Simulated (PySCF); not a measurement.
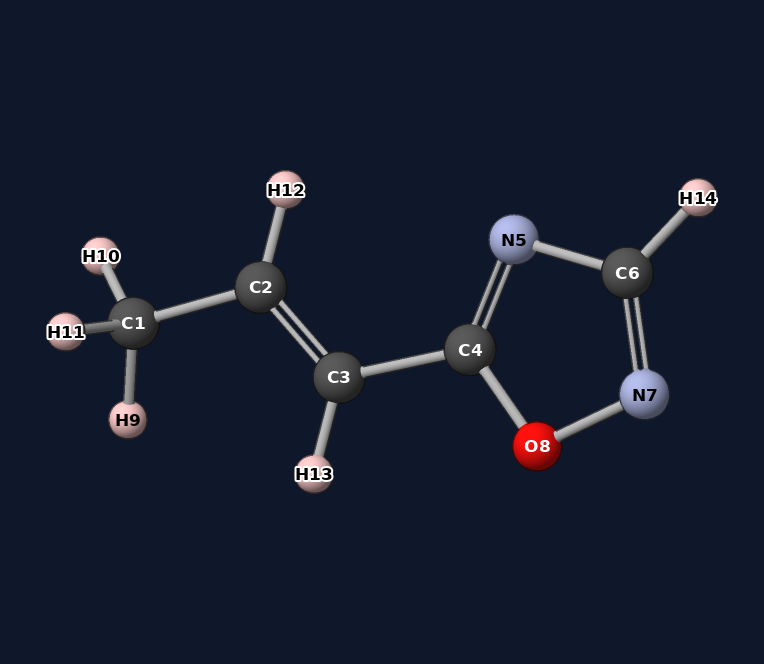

The questions are on isotropic NMR shieldings of the C atoms. Geometry: a frame of a GFN2-xTB molecular-dynamics simulation, not a minimum. Method: GIAO PBE0/pcSseg-1 NMR shielding, non-relativistic, gas phase (PySCF 2.14.0).

List the isotropic NMR shieldings of the C atoms.

| atom | σ (ppm) |
| --- | --- |
| C1 | 163.6 |
| C2 | 39.5 |
| C3 | 60.2 |
| C4 | 11.5 |
| C6 | 19.1 |

Time and hardware: the PBE0/pcSseg-1 NMR shielding run behind this (14 atoms in its input) took 49 s of wall time on one thread (processor not recorded).
